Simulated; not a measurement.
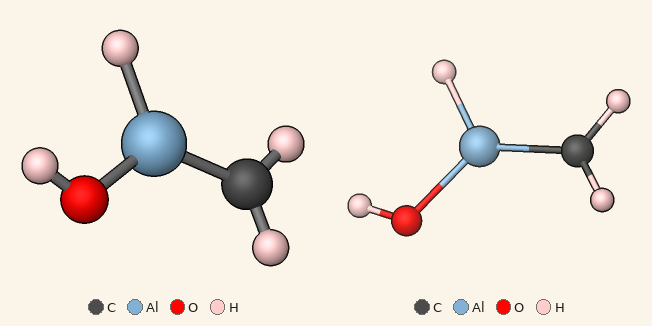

Both panels show the same species.

Charge −1, singlet. The computed structure is the end point of a PBE0-D4/def2-TZVPD optimisation. No frequency run is at hand to confirm it as a minimum.

### Which formula does it have?

CH₄AlO⁻, 7 atoms: 1 carbon, 4 hydrogen, 1 aluminium and 1 oxygen.

### What is its SMILES?

[CH2-][AlH][OH]

### Give the symmetry (Schoenflies symbol).

Cs.

Time and hardware: the PBE0-D4/def2-TZVPD relaxation behind this (7 atoms in its input) took 40 s on 2 threads of Arm Neoverse V2. The host was shared, so the time is rough. The program was a development build.
